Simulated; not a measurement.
# C2H9NSi (charge +1): geometry relaxation (part 1 of 2)

C2H9NSi, charge +1, multiplicity 2, computed with HF/STO-3G, UHF.

The geometry was optimised with HF/STO-3G. Figures and captions count atoms from 1; the log counts them from 0 in places.

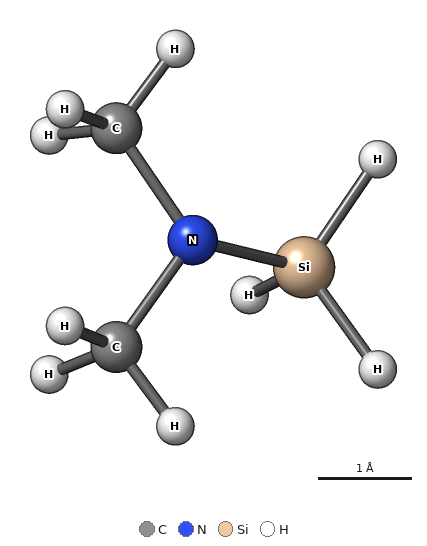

Figure 1. The starting structure (ball-and-stick view, seen at a tilt). Bond lengths as drawn: C–H 1.09 to 1.10 Å, C–N 1.48 Å, H–Si 1.42 to 1.43 Å and N–Si 1.76 Å.

**Key numbers**

| quantity | value |
| --- | --- |
| outcome | converged |
| total energy | −419.258478 hartree |
| basis functions | 33 |
| largest force | 0.006 eV/Å |
| ⟨S²⟩ | 0.767 |
| SCF solution under orbital rotations | stable |
| hardware | 1 thread of Arm Neoverse V2, 24 GiB of memory available, shared host |
| wall time | 14 s |
| peak memory | 0.11 GiB |

**Input file**
```yaml
crystal:
  periodic: [false, false, false]
  atoms:
    - {symbol: C, position_ang: [-0.881836, 1.047574, -0.535784]}
    - {symbol: N, position_ang: [-0.150342, 0.131047, 0.359635]}
    - {symbol: C, position_ang: [1.246437, 0.568944, 0.544384]}
    - {symbol: Si, position_ang: [-0.394410, -1.584445, 0.080412]}
    - {symbol: H, position_ang: [-0.488094, 1.065330, -1.557858]}
    - {symbol: H, position_ang: [-0.835619, 2.065934, -0.148834]}
    - {symbol: H, position_ang: [-1.930595, 0.757015, -0.586941]}
    - {symbol: H, position_ang: [1.271890, 1.592007, 0.920705]}
    - {symbol: H, position_ang: [1.837400, 0.542268, -0.377591]}
    - {symbol: H, position_ang: [1.740853, -0.068614, 1.276510]}
    - {symbol: H, position_ang: [0.145464, -2.006779, -1.170314]}
    - {symbol: H, position_ang: [-1.792815, -1.842540, 0.086288]}
    - {symbol: H, position_ang: [0.251768, -2.302343, 1.124088]}
basis:
  gaussian:
    orbitals: STO-3G
total_charge: 1
magnetization:
  spin_polarized: true
  initial_magnetization: 1
hamiltonian:
  xc: hf
relax: {}
```

Run as:
```bash
dft run run.yaml --threads 1 --pin off --max-ram 3480MiB --events-out events.jsonl --progress --plain --runs-dir runs
```

**Log**
```
The last accepted step is kept in runs//last_step.txt (removed where the run ends without a failure and the disk answers)
Functional definition: HF
  name "HF"
  exchange = exact_x
  correlation = 0
476 factors; integrals over basis functions are off by at most 1.2e-5 eV
mean field evaluation 1: about -11406.0046 eV, gradient 1.0e1 eV
mean field evaluation 2: about -11406.1555 eV, gradient 1.0e1 eV
mean field evaluation 4: about -11407.7475 eV, gradient 1.8e0 eV
mean field evaluation 8: about -11407.8174 eV, gradient 2.8e-4 eV
mean field -11407.81608841 eV, -419.2295087537 hartree, gradient 6.4e-5 eV, S^2 0.762794; 0 other end points of the search recorded, 0 dependent functions left out
the calculation of the forces begins
reference -11407.81608841 eV, -419.2295087537 hartree; 21, 20 occupied and 12, 13 virtual orbitals, 476 factors
relax step   1: F+E_penalty+E_count = -11407.81608841 eV  Δ(F+E_penalty+E_count) = +0.000e0 eV  max|allowed force component| = 4.652e0 eV/Å  Δτ_max = 0.0000 Å  (34 SCF iters, accepted)
these checks for a lower state are left out or cut short: starts, cluster_reference, orbital_swaps, neighbouring_geometries, increment
476 factors; integrals over basis functions are off by at most 2.2e-5 eV
mean field evaluation 16: about -11408.5045 eV, gradient 1.2e-4 eV
mean field -11408.50454039 eV, -419.2548088972 hartree, gradient 1.2e-5 eV, S^2 0.765939; 0 other end points of the search recorded, 0 dependent functions left out
[... from here on the field's lines of each further geometry are left out, up to the last ...]
relax step   2: F+E_penalty+E_count = -11408.50454039 eV  Δ(F+E_penalty+E_count) = -6.885e-1 eV  max|allowed force component| = 1.221e0 eV/Å  Δτ_max = 0.1947 Å  (33 SCF iters, accepted)
relax step   3: F+E_penalty+E_count = -11408.57781031 eV  Δ(F+E_penalty+E_count) = -7.327e-2 eV  max|allowed force component| = 3.160e-1 eV/Å  Δτ_max = 0.1060 Å  (33 SCF iters, accepted)
relax step   4: F+E_penalty+E_count = -11408.58160617 eV  Δ(F+E_penalty+E_count) = -3.796e-3 eV  max|allowed force component| = 6.514e-1 eV/Å  Δτ_max = 0.1695 Å  (32 SCF iters, accepted)
relax step   5: F+E_penalty+E_count = -11408.55931166 eV  Δ(F+E_penalty+E_count) = +2.229e-2 eV  max|allowed force component| = 7.291e-1 eV/Å  Δτ_max = 0.1358 Å  (32 SCF iters, rejected (line search))
relax step   6: F+E_penalty+E_count = -11408.59747233 eV  Δ(F+E_penalty+E_count) = -1.587e-2 eV  max|allowed force component| = 3.894e-1 eV/Å  Δτ_max = 0.0448 Å  (27 SCF iters, accepted)
relax step   7: F+E_penalty+E_count = -11408.59721658 eV  Δ(F+E_penalty+E_count) = +2.557e-4 eV  max|allowed force component| = 4.763e-1 eV/Å  Δτ_max = 0.0566 Å  (26 SCF iters, rejected (line search))
relax step   8: F+E_penalty+E_count = -11408.60039448 eV  Δ(F+E_penalty+E_count) = -2.922e-3 eV  max|allowed force component| = 1.212e-2 eV/Å  Δτ_max = 0.0276 Å  (28 SCF iters, accepted)
relax step   9: F+E_penalty+E_count = -11408.60128675 eV  Δ(F+E_penalty+E_count) = -8.923e-4 eV  max|allowed force component| = 8.436e-2 eV/Å  Δτ_max = 0.0481 Å  (27 SCF iters, accepted)
relax step  10: F+E_penalty+E_count = -11408.60211259 eV  Δ(F+E_penalty+E_count) = -8.258e-4 eV  max|allowed force component| = 7.017e-2 eV/Å  Δτ_max = 0.0293 Å  (27 SCF iters, accepted)
relax step  11: F+E_penalty+E_count = -11408.60310294 eV  Δ(F+E_penalty+E_count) = -9.904e-4 eV  max|allowed force component| = 6.430e-2 eV/Å  Δτ_max = 0.0475 Å  (27 SCF iters, accepted)
relax step  12: F+E_penalty+E_count = -11408.60317574 eV  Δ(F+E_penalty+E_count) = -7.280e-5 eV  max|allowed force component| = 8.725e-2 eV/Å  Δτ_max = 0.0551 Å  (26 SCF iters, accepted)
relax step  13: F+E_penalty+E_count = -11408.60356727 eV  Δ(F+E_penalty+E_count) = -3.915e-4 eV  max|allowed force component| = 7.685e-2 eV/Å  Δτ_max = 0.0231 Å  (28 SCF iters, accepted)
relax step  14: F+E_penalty+E_count = -11408.60427489 eV  Δ(F+E_penalty+E_count) = -7.076e-4 eV  max|allowed force component| = 2.782e-3 eV/Å  Δτ_max = 0.0100 Å  (28 SCF iters, accepted)
relax step  15: F+E_penalty+E_count = -11408.60432222 eV  Δ(F+E_penalty+E_count) = -4.733e-5 eV  max|allowed force component| = 4.307e-3 eV/Å  Δτ_max = 0.0104 Å  (28 SCF iters, accepted)
relax step  16: F+E_penalty+E_count = -11408.60436525 eV  Δ(F+E_penalty+E_count) = -4.302e-5 eV  max|allowed force component| = 1.099e-2 eV/Å  Δτ_max = 0.0220 Å  (28 SCF iters, accepted)
the calculation of the forces begins
reference -11408.60437681 eV, -419.2584778180 hartree; 21, 20 occupied and 12, 13 virtual orbitals, 476 factors
relax step  17: F+E_penalty+E_count = -11408.60437681 eV  Δ(F+E_penalty+E_count) = -1.156e-5 eV  max|allowed force component| = 5.552e-3 eV/Å  Δτ_max = 0.0034 Å  (29 SCF iters, accepted)
476 factors; integrals over basis functions are off by at most 1.4e-5 eV
mean field evaluation 128: about -11408.4713 eV, gradient 1.3e-1 eV
```

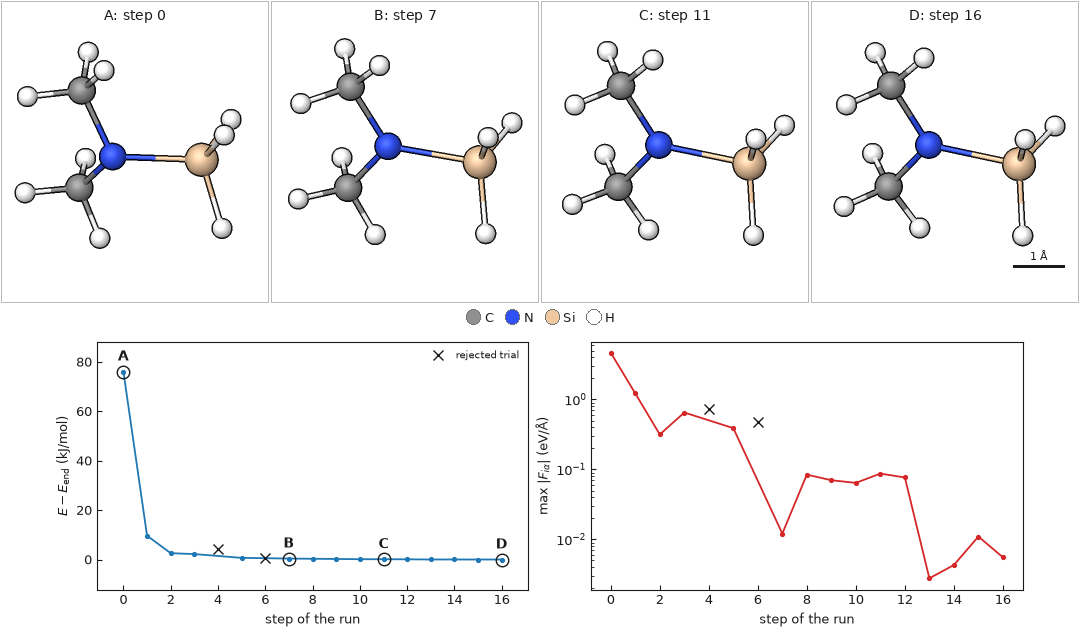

Figure 2. Frames of the relaxation (ball-and-stick view, seen at a tilt) above the curves, on which the letters mark them (the first geometry is step 0 here and step 1 in the log).

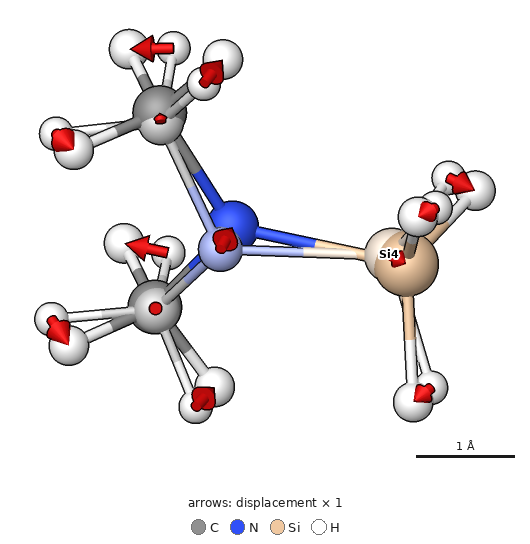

Figure 3. Start (faint) and end (solid) with the displacements as red arrows, at true length (ball-and-stick view, seen at a tilt). The two geometries are laid on each other by the best rigid fit. The largest moves after the best rigid fit, 0.46 Å, are those of H5 and H9. Largest moves by element: H 0.46 Å, N 0.39 Å, Si 0.20 Å, C 0.11 Å. Among the contacts that change: N2–Si4 1.755 → 1.864 Å, C1–N2 1.475 → 1.503 Å. Among the angles that change: N2–Si4–H11 112.1° → 102.2°, C1–N2–Si4 116.2° → 122.8°, H11–Si4–H12 108.8° → 115.1°. After 16 geometry steps the energy has fallen by 76.1 kJ/mol. Largest force component: 4.7 eV/Å at the start, 0.0056 eV/Å at the end. The line search rejected the trial steps at points 4, 6 (counted from 0) and went back. (Atoms are counted from 1 in the order of the input.)

```
mean field -11408.60437681 eV, -419.2584778180 hartree, gradient 1.1e-5 eV, S^2 0.766647; 1 other end points of the search recorded, 0 dependent functions left out
the calculation of the forces begins
reference -11408.60437681 eV, -419.2584778180 hartree; 21, 20 occupied and 12, 13 virtual orbitals, 476 factors
Total energy: -11408.60437681 eV, -419.2584778180 hartree
Atom 0 at    -0.875125     1.078768    -0.639909 Å, force    -0.002825     0.004801    -0.003325 eV/Å
Atom 1 at     0.009344     0.051836     0.010014 Å, force    -0.001762    -0.002049     0.002619 eV/Å
Atom 2 at     1.334422     0.581926     0.481656 Å, force     0.005552     0.002763     0.001009 eV/Å
Atom 3 at    -0.477285    -1.740249     0.174568 Å, force     0.000820     0.001385    -0.000995 eV/Å
Atom 4 at    -0.343180     1.498693    -1.496490 Å, force    -0.002848    -0.002001     0.004177 eV/Å
Atom 5 at    -1.078566     1.866939     0.088527 Å, force     0.000745    -0.003928    -0.003606 eV/Å
Atom 6 at    -1.805634     0.613237    -0.962244 Å, force     0.004039     0.001976     0.001001 eV/Å
Atom 7 at     1.147727     1.367681     1.217136 Å, force     0.001013    -0.003853    -0.003347 eV/Å
Atom 8 at     1.862960     1.001034    -0.377434 Å, force    -0.002334    -0.002036     0.004210 eV/Å
Atom 9 at     1.915830    -0.223362     0.928794 Å, force    -0.002140     0.003268    -0.002103 eV/Å
Atom 10 at     0.013062    -2.297551    -1.040620 Å, force    -0.000621     0.000048     0.001234 eV/Å
Atom 11 at    -1.894157    -1.679930     0.282039 Å, force     0.001007    -0.000368    -0.000017 eV/Å
Atom 12 at     0.210703    -2.153621     1.348663 Å, force    -0.000646    -0.000006    -0.000858 eV/Å
Dipole moment:     0.029510     0.101229    -0.013285 e Å
```

**Trajectory as extended XYZ (Å, eV, eV/Å), 17 frames, from step=1 to step=17**
```
13
Properties=species:S:1:pos:R:3:forces:R:3 step=1 energy=-11407.81609
C    -0.8818    1.0476   -0.5358   -1.9960   1.6542  -0.2025
N    -0.1503    0.1310    0.3596    1.4387   1.3391  -2.2413
C     1.2464    0.5689    0.5444    1.7815   0.8048   1.7146
Si   -0.3944   -1.5844    0.0804   -1.2488  -4.6523   0.3991
H    -0.4881    1.0653   -1.5579    0.4831  -0.4802   0.2868
H    -0.8356    2.0659   -0.1488    0.1341  -0.0086   0.1255
H    -1.9306    0.7570   -0.5869   -0.0307  -0.1265   0.0620
H     1.2719    1.5920    0.9207   -0.1712   0.0601  -0.0295
H     1.8374    0.5423   -0.3776   -0.6431  -0.2269  -0.2847
H     1.7409   -0.0686    1.2765   -0.0754  -0.1165   0.0394
H     0.1455   -2.0068   -1.1703    0.2728   0.8850  -0.1453
H    -1.7928   -1.8425    0.0863   -0.0855   0.4594   0.0806
H     0.2518   -2.3023    1.1241    0.1406   0.4085   0.1953
13
Properties=species:S:1:pos:R:3:forces:R:3 step=2 energy=-11408.50454
C    -0.9250    1.0774   -0.5603    0.2367   0.1444  -0.0883
N    -0.0723    0.0877    0.1866    0.0975   0.9202   0.2156
C     1.2985    0.5773    0.5683   -0.0070   0.1991  -0.2121
Si   -0.4257   -1.6956    0.0929   -0.0639  -1.2207  -0.4150
H    -0.5192    1.0933   -1.5756   -0.1435   0.1176  -0.0985
H    -0.8383    2.0733   -0.1198    0.0356  -0.1485   0.0872
H    -1.9658    0.7548   -0.5772    0.0291  -0.1046   0.0883
H     1.2533    1.6029    0.9417   -0.1375  -0.1096  -0.0007
H     1.8773    0.5543   -0.3594    0.1928   0.0420   0.0722
H     1.7511   -0.0810    1.3093   -0.1200  -0.0711   0.0127
H     0.1606   -1.9728   -1.1850   -0.1317  -0.0463   0.2390
H    -1.8459   -1.8150    0.1092    0.0902   0.1198   0.0926
H     0.2715   -2.2912    1.1839   -0.0784   0.1577   0.0070
13
Properties=species:S:1:pos:R:3:forces:R:3 step=3 energy=-11408.57781
C    -0.9161    1.0896   -0.5730    0.0845  -0.0101  -0.0492
N    -0.0375    0.0774    0.1136    0.0535   0.3160   0.0345
C     1.3079    0.5894    0.5558   -0.0100   0.0111  -0.0972
Si   -0.4254   -1.7362    0.0741    0.0054  -0.2570  -0.1245
H    -0.5675    1.1623   -1.6110   -0.1036   0.0374   0.1400
H    -0.8183    2.0584   -0.0779    0.0037  -0.1038  -0.0340
H    -1.9522    0.7490   -0.5448    0.0455   0.0026  -0.0199
H     1.2051    1.6034    0.9490   -0.0113  -0.1004  -0.0415
H     1.9540    0.5951   -0.3313   -0.0410   0.0233   0.1718
H     1.7168   -0.0760    1.3174   -0.0078   0.0146  -0.0469
H     0.1404   -2.0766   -1.1912   -0.0696  -0.0802   0.1015
H    -1.8475   -1.7981    0.1320    0.0769   0.0617   0.0089
H     0.2605   -2.2722    1.2020   -0.0264   0.0849  -0.0435
13
Properties=species:S:1:pos:R:3:forces:R:3 step=4 energy=-11408.58161
C    -0.9043    1.0884   -0.6008   -0.1794  -0.0436   0.5951
N    -0.0092    0.0702    0.0546    0.0419   0.1892   0.0025
C     1.3228    0.5875    0.5294   -0.3854   0.0029   0.4928
Si   -0.4420   -1.7439    0.1034    0.0552   0.0086  -0.1048
H    -0.5159    1.3029   -1.5837    0.3706   0.0951  -0.6216
H    -0.9184    2.0073   -0.0096    0.0335  -0.1435   0.0382
H    -1.9060    0.6781   -0.6917   -0.1525  -0.0317   0.0514
H     1.1878    1.5346    1.0574   -0.0966  -0.1116  -0.0259
H     1.9544    0.7457   -0.3302    0.3215   0.1056  -0.6514
H     1.7814   -0.1504    1.1815    0.0301  -0.0745   0.1455
H     0.0878   -2.1938   -1.1406   -0.0218  -0.0209   0.0333
H    -1.8599   -1.7443    0.1896   -0.0491   0.0213   0.0018
H     0.2415   -2.2170    1.2553    0.0320   0.0030   0.0432
```
